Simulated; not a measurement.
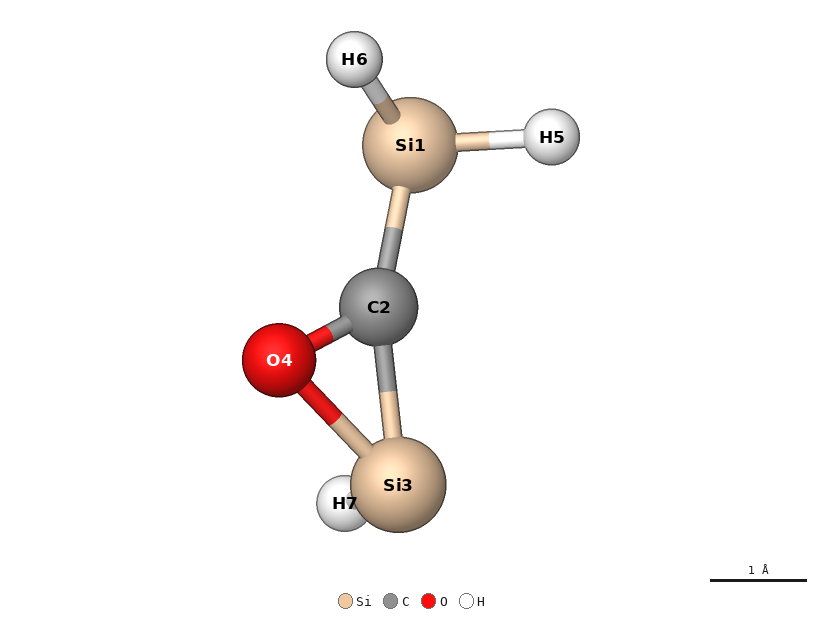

Numbered structure. State: charge −1, singlet. The geometry was computed by an optimisation with PBE0-D4/def2-TZVPD. No frequency run is at hand to confirm it as a minimum.

Question: What is the geometry at Si1?

Answer: Si1 has 3 neighbours (C2 at 1.83, H5 at 1.51, H6 at 1.52 Å); the arrangement is trigonal pyramidal.

Question: How are the neighbours of atom 3 arranged?

Answer: Si3 has 3 neighbours (C2 at 1.88, O4 at 1.88, H7 at 1.54 Å); the arrangement is trigonal pyramidal.

Question: What is the dihedral angle Si1–C2–Si3–O4?

Answer: 158° in size, that is anti.

Run time: the PBE0-D4/def2-TZVPD run behind this (7 atoms in its input) took 40 s of wall time on 2 threads of Arm Neoverse V2. The host was shared with other jobs. The program was a development build.
